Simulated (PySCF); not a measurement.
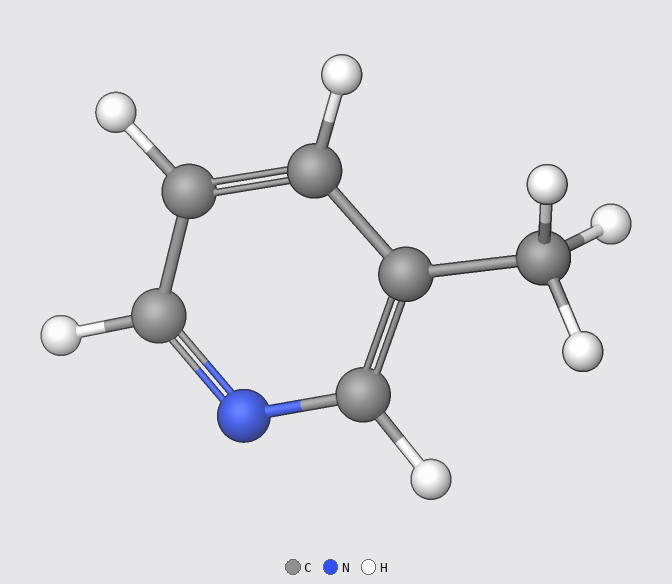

A ball-and-stick model of a molecule. Double and triple bonds are drawn as two and three sticks.

The geometry was computed by an optimisation with PBE0-D3(BJ)/def2-SVP. No frequency run is at hand to confirm it as a minimum.

Description:

The molecule is C₆H₇N. SMILES: `Cc1cccnc1`. Independent rings (smallest set): 1 of 6 members, 1 of them aromatic. The point group is C1. Coordination: 1 C tetrahedral; 5 C trigonal planar; 1 N bent.

Timing: the PBE0-D3(BJ)/def2-SVP geometry optimisation behind this (14 atoms in its input) took 28 s of wall time on one thread (processor not recorded).
